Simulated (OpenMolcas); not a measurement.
Single-point calculation of C$_{8}$H$_{18}$ (part 1 of 2)

- system: C$_{8}$H$_{18}$, SMILES CC(C)C(C)C(C)C
- method: CASPT2/ANO-S-VDZ (OpenMolcas 26.06)

The geometry comes from this level: PBE0-D4/def2-TZVP.

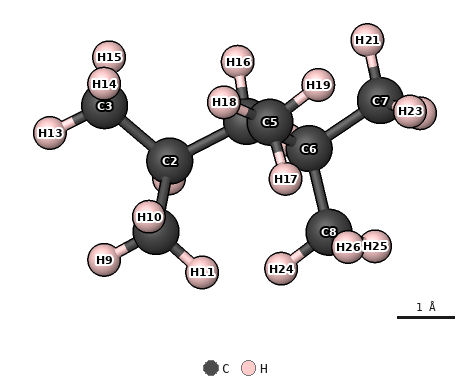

*The input geometry (ball-and-stick view, seen at a tilt; atoms are numbered from 1 in the order of the input).*

Bond lengths as drawn: C–C 1.52 to 1.55 Å and C–H 1.09 to 1.10 Å.

Key numbers

| quantity | value |
| --- | --- |
| outcome | converged |
| total energy | −314.011476 hartree |
| CASSCF energy | −313.372188 hartree |
| basis functions | 108 |
| hardware | 1 thread of Arm Neoverse V1, 24 GiB of memory available, shared host |
| wall time | 10 s |
| peak memory | 0.083 GiB |

Input file
```
&GATEWAY
Coord
26
bohr
C     -1.68374598    -3.20308578     2.02257387
C     -1.45754576    -0.33126899     2.12121757
C     -1.11342663     0.50304509     4.85602922
C      0.64477455     0.79368497     0.43369215
C      3.01789262    -0.83488100     0.37643344
C     -0.30689152     1.55826816    -2.20871189
C      1.69867481     3.00901091    -3.67872985
C     -1.33282384    -0.60698003    -3.80345177
H     -3.35161825    -3.81989239     3.07382851
H     -0.04346370    -4.10807562     2.89354864
H     -1.84928599    -3.93138623     0.10204521
H     -3.25316352     0.46619543     1.45338836
H     -2.59402705    -0.27457721     6.06942237
H      0.70260017    -0.14739864     5.60341590
H     -1.16369335     2.56057890     5.02818327
H      1.18410239     2.58684609     1.32923336
H      2.72819761    -2.60309774    -0.64836503
H      3.62298293    -1.32469801     2.28921423
H      4.58655428     0.16062672    -0.51854085
H     -1.88292311     2.86633659    -1.87158475
H      2.51182396     4.53458681    -2.54602801
H      0.88987203     3.84767136    -5.38420767
H      3.24277003     1.77350797    -4.27701714
H     -2.98595625    -1.48967110    -2.94343741
H     -1.90352113     0.08730535    -5.66369817
H      0.09202966    -2.07265161    -4.10845357
Basis=ANO-S-VDZ
Group=NoSym
RICD
&SEWARD
&RASSCF
FileOrb=$CurrDir/step2.RasOrb
Spin=1
Nactel=6 0 0
Inactive=30
Ras2=6
OrbListing=Nothing
&CASPT2
Imaginary=0.2
```

Command:
```bash
export MOLCAS_MEM=1860
pymolcas step3.input > step3.log
```

Output
```
--- Start Module: gateway ---

                                              &GATEWAY

                       available to each process: 1.9 GB of memory, 1 thread

++    Symmetry information:
      ---------------------

                    Character Table for C1

                             E
                    a        1  x, y, xy, Rz, z, xz, Ry, yz, Rx, I
--

++    Basis set information:
      ----------------------

      Basis set label: C.ANO-S...3S2P.

      Electronic valence basis set:
      ------------------
      Associated Effective Charge   6.000000 au
      Associated Actual Charge      6.000000 au
      Nuclear Model: Point charge

      Shell  nPrim  nBasis  Cartesian Spherical Contaminant
         s      10       3        X
         p       6       2        X

      Basis set label: H.ANO-S...2S.

      Electronic valence basis set:
      ------------------
      Associated Effective Charge   1.000000 au
      Associated Actual Charge      1.000000 au
      Nuclear Model: Point charge

      Shell  nPrim  nBasis  Cartesian Spherical Contaminant
         s       7       2        X
--

++    Molecular structure info:
      -------------------------

                    ************************************************
                    **** Cartesian Coordinates / bohr, angstrom ****
                    ************************************************

     Center  Label                x              y              z                     x              y              z
        1      C1              -1.683746      -3.203086       2.022574             -0.891000      -1.695000       1.070300
        2      C2              -1.457546      -0.331269       2.121218             -0.771300      -0.175300       1.122500
        3      C3              -1.113427       0.503045       4.856029             -0.589200       0.266200       2.569700
        4      C4               0.644775       0.793685       0.433692              0.341200       0.420000       0.229500
        5      C5               3.017893      -0.834881       0.376433              1.597000      -0.441800       0.199200
        6      C6              -0.306892       1.558268      -2.208712             -0.162400       0.824600      -1.168800
        7      C7               1.698675       3.009011      -3.678730              0.898900       1.592300      -1.946700
        8      C8              -1.332824      -0.606980      -3.803452             -0.705300      -0.321200      -2.012700
        9      H9              -3.351618      -3.819892       3.073829             -1.773600      -2.021400       1.626600
       10      H10             -0.043464      -4.108076       2.893549             -0.023000      -2.173900       1.531200
       11      H11             -1.849286      -3.931386       0.102045             -0.978600      -2.080400       0.054000
       12      H12             -3.253164       0.466195       1.453388             -1.721500       0.246700       0.769100
       13      H13             -2.594027      -0.274577       6.069422             -1.372700      -0.145300       3.211800
       14      H14              0.702600      -0.147399       5.603416              0.371800      -0.078000       2.965200
       15      H15             -1.163693       2.560579       5.028183             -0.615800       1.355000       2.660800
       16      H16              1.184102       2.586846       1.329233              0.626600       1.368900       0.703400
       17      H17              2.728198      -2.603098      -0.648365              1.443700      -1.377500      -0.343100
       18      H18              3.622983      -1.324698       2.289214              1.917200      -0.701000       1.211400
       19      H19              4.586554       0.160627      -0.518541              2.427100       0.085000      -0.274400
       20      H20             -1.882923       2.866337      -1.871585             -0.996400       1.516800      -0.990400
       21      H21              2.511824       4.534587      -2.546028              1.329200       2.399600      -1.347300
       22      H22              0.889872       3.847671      -5.384208              0.470900       2.036100      -2.849200
       23      H23              3.242770       1.773508      -4.277017              1.716000       0.938500      -2.263300
       24      H24             -2.985956      -1.489671      -2.943437             -1.580100      -0.788300      -1.557600
       25      H25             -1.903521       0.087305      -5.663698             -1.007300       0.046200      -2.997100
       26      H26              0.092030      -2.072652      -4.108454              0.048700      -1.096800      -2.174100

                    *************************************************
                    **** InterNuclear Distances / bohr, angstrom ****
                    *************************************************

     Atom centers         bohr        angstrom
   11 H11       1 C1      2.060644        1.090446
   24 H24       8 C8      2.061944        1.091134
   19 H19       5 C5      2.062211        1.091275
   17 H17       5 C5      2.064152        1.092302
   18 H18       5 C5      2.065136        1.092823
   15 H15       3 C3      2.065335        1.092928
   22 H22       7 C7      2.065470        1.093000
    9 H9        1 C1      2.065765        1.093156
   10 H10       1 C1      2.065945        1.093251
   25 H25       8 C8      2.065973        1.093266
   23 H23       7 C7      2.066070        1.093317
   13 H13       3 C3      2.066204        1.093388
   26 H26       8 C8      2.066743        1.093673
   21 H21       7 C7      2.066787        1.093696
   14 H14       3 C3      2.068724        1.094721
   12 H12       2 C2      2.075136        1.098115
   16 H16       4 C4      2.075643        1.098383
   20 H20       6 C6      2.075710        1.098419
    8 C8        6 C6      2.878199        1.523078
    5 C5        4 C4      2.878749        1.523368
    7 C7        6 C6      2.878872        1.523433
    3 C3        2 C2      2.879877        1.523965
    2 C2        1 C1      2.882400        1.525300
    6 C6        4 C4      2.910765        1.540311
    4 C4        2 C2      2.921132        1.545797
   19 H19      18 H18     3.319360        1.756529
   25 H25      24 H24     3.325408        1.759730
   10 H10       9 H9      3.325573        1.759818
   23 H23      22 H22     3.326282        1.760193
   18 H18      17 H17     3.326307        1.760206
   26 H26      25 H25     3.326623        1.760373
   11 H11      10 H10     3.329370        1.761827
   11 H11       9 H9      3.331806        1.763116
   14 H14      13 H13     3.331829        1.763128
   19 H19      17 H17     3.332944        1.763718
   15 H15      14 H14     3.338725        1.766777
   23 H23      21 H21     3.339785        1.767338
   22 H22      21 H21     3.340336        1.767630
   15 H15      13 H13     3.341877        1.768445
   26 H26      24 H24     3.342323        1.768681
   16 H16       6 C6      3.974681        2.103311
   16 H16       5 C5      3.997353        2.115308
   20 H20       4 C4      3.999930        2.116672
   20 H20       8 C8      4.012312        2.123224
   20 H20       7 C7      4.014221        2.124234
   16 H16       2 C2      4.015089        2.124694
   12 H12       3 C3      4.019676        2.127121
   12 H12       1 C1      4.031212        2.133225
   12 H12       4 C4      4.042394        2.139143
   24 H24      11 H11     4.065582        2.151413
   25 H25       6 C6      4.080427        2.159269
    9 H9        2 C2      4.082337        2.160279
   22 H22       6 C6      4.093578        2.166228
   18 H18       4 C4      4.098809        2.168996
   14 H14       2 C2      4.101920        2.170642
   19 H19       4 C4      4.104283        2.171893
   10 H10       2 C2      4.106141        2.172876
   13 H13       2 C2      4.108908        2.174340
   15 H15       2 C2      4.110910        2.175400
   21 H21       6 C6      4.113078        2.176547
   23 H23       6 C6      4.113917        2.176991
   26 H26       6 C6      4.117248        2.178754
   24 H24       6 C6      4.123972        2.182312
   17 H17       4 C4      4.129120        2.185036
   11 H11       2 C2      4.146247        2.194099
   23 H23      19 H19     4.305030        2.278124
   20 H20      12 H12     4.323619        2.287961
   16 H16      15 H15     4.381217        2.318440
   26 H26      17 H17     4.382119        2.318918
   20 H20      16 H16     4.441846        2.350524
   21 H21      16 H16     4.535878        2.400283
   19 H19      16 H16     4.569189        2.417911
   18 H18      14 H14     4.571499        2.419133
   22 H22      20 H20     4.581477        2.424413
   12 H12       9 H9      4.583238        2.425345
   24 H24      20 H20     4.619562        2.444567
   15 H15      12 H12     4.640203        2.455490
   18 H18      10 H10     4.642762        2.456844
   25 H25      22 H22     4.692708        2.483274
   16 H16       3 C3      4.696717        2.485396
    3 C3        1 C1      4.699908        2.487084
   25 H25      20 H20     4.701443        2.487896
   13 H13       9 H9      4.702849        2.488640
   18 H18      16 H16     4.708490        2.491626
    8 C8        7 C7      4.720268        2.497858
   13 H13      12 H12     4.721332        2.498421
   17 H17      10 H10     4.742596        2.509674
   21 H21      20 H20     4.748867        2.512992
    4 C4        3 C3      4.767893        2.523061
    7 C7        4 C4      4.788569        2.534001
   12 H12      11 H11     4.809961        2.545322
   24 H24      12 H12     4.819636        2.550441
   17 H17      11 H11     4.825020        2.553291
   12 H12       6 C6      4.825362        2.553472
    5 C5        2 C2      4.829849        2.555846
    6 C6        5 C5      4.843999        2.563334
   14 H14      10 H10     4.856640        2.570023
    6 C6        2 C2      4.862370        2.573056
    8 C8        4 C4      4.881203        2.583022
    4 C4        1 C1      4.890882        2.588143
   16 H16      12 H12     4.919543        2.603310
   26 H26      23 H23     4.974789        2.632545
   26 H26      11 H11     4.995188        2.643340
   25 H25       7 C7      5.045025        2.669712
   16 H16       7 C7      5.052000        2.673403
   13 H13       1 C1      5.077574        2.686936
   16 H16      14 H14     5.096722        2.697069
   10 H10       3 C3      5.124313        2.711670
   20 H20       2 C2      5.133040        2.716288
   21 H21       4 C4      5.134097        2.716847
   10 H10       5 C5      5.140192        2.720072
   19 H19       7 C7      5.141978        2.721017
   11 H11       8 C8      5.154737        2.727769
   18 H18       2 C2      5.179469        2.740857
   23 H23       8 C8      5.179483        2.740864
    9 H9        3 C3      5.183969        2.743238
   17 H17       1 C1      5.192220        2.747604
   22 H22       8 C8      5.223321        2.764063
   15 H15       4 C4      5.244218        2.775120
   21 H21      19 H19     5.248499        2.777386
   14 H14       4 C4      5.255000        2.780826
   14 H14       1 C1      5.277717        2.792848
   23 H23       5 C5      5.339369        2.825473
   26 H26       7 C7      5.346893        2.829454
   11 H11       4 C4      5.353188        2.832785
   19 H19       6 C6      5.362452        2.837687
   17 H17       6 C6      5.381767        2.847908
   26 H26       4 C4      5.399306        2.857189
   24 H24       1 C1      5.412283        2.864057
   24 H24       2 C2      5.415595        2.865809
   24 H24       4 C4      5.459022        2.888790
   23 H23       4 C4      5.468127        2.893608
   26 H26       5 C5      5.496086        2.908403
   17 H17       2 C2      5.509287        2.915389
    5 C5        1 C1      5.515757        2.918813
   17 H17       8 C8      5.516426        2.919167
   10 H10       4 C4      5.527370        2.924958
   25 H25      23 H23     5.590213        2.958213
   13 H13      10 H10     5.593501        2.959953
   18 H18       1 C1      5.635673        2.982270
--

            Nuclear Potential Energy            423.01461353 au

--- Stop Module: gateway /rc=_RC_ALL_IS_WELL_ ---

--- Start Module: seward ---

                                              &SEWARD

                       available to each process: 1.9 GB of memory, 1 thread

               SEWARD will generate:
                  Multipole Moment integrals up to order  2
                  Kinetic Energy integrals
                  Nuclear Attraction integrals (point charge)
                  One-Electron Hamiltonian integrals
                  Velocity integrals
                  Orbital angular momentum around ( -0.0513   0.0855   0.0115 )
                  Velocity quadrupole around ( -0.0513   0.0855   0.0115 )
                  RI decomposed two-electron repulsion integrals stored Cholesky style
                   - acCD auxiliary basis
                   - CD Threshold:   1.00E-04

                   Integrals are discarded if absolute value <: 1.00E-14
                   Integral cutoff threshold is set to       <: 1.00E-16

            Nuclear Potential Energy            423.01461353 au

      Basis set specifications :
      Symmetry species         a
      Basis functions          108

--- Stop Module: seward /rc=_RC_ALL_IS_WELL_ ---
--- Module seward spent 1 second ---

--- Start Module: rasscf ---

                                              &RASSCF

                       available to each process: 1.9 GB of memory, 1 thread

      Header of the ONEINT file:
      --------------------------

      OrdInt status: non-squared

      Cartesian coordinates in angstrom:
      -----------------------------------------------------
      No.  Label        X            Y            Z
      -----------------------------------------------------
       1   C1        -0.89100000  -1.69500000   1.07030000
       2   C2        -0.77130000  -0.17530000   1.12250000
       3   C3        -0.58920000   0.26620000   2.56970000
       4   C4         0.34120000   0.42000000   0.22950000
       5   C5         1.59700000  -0.44180000   0.19920000
       6   C6        -0.16240000   0.82460000  -1.16880000
       7   C7         0.89890000   1.59230000  -1.94670000
       8   C8        -0.70530000  -0.32120000  -2.01270000
       9   H9        -1.77360000  -2.02140000   1.62660000
      10   H10       -0.02300000  -2.17390000   1.53120000
      11   H11       -0.97860000  -2.08040000   0.05400000
      12   H12       -1.72150000   0.24670000   0.76910000
      13   H13       -1.37270000  -0.14530000   3.21180000
      14   H14        0.37180000  -0.07800000   2.96520000
      15   H15       -0.61580000   1.35500000   2.66080000
      16   H16        0.62660000   1.36890000   0.70340000
      17   H17        1.44370000  -1.37750000  -0.34310000
      18   H18        1.91720000  -0.70100000   1.21140000
      19   H19        2.42710000   0.08500000  -0.27440000
      20   H20       -0.99640000   1.51680000  -0.99040000
      21   H21        1.32920000   2.39960000  -1.34730000
      22   H22        0.47090000   2.03610000  -2.84920000
      23   H23        1.71600000   0.93850000  -2.26330000
      24   H24       -1.58010000  -0.78830000  -1.55760000
      25   H25       -1.00730000   0.04620000  -2.99710000
      26   H26        0.04870000  -1.09680000  -2.17410000
      -----------------------------------------------------
      Nuclear repulsion energy =  423.01461353
```
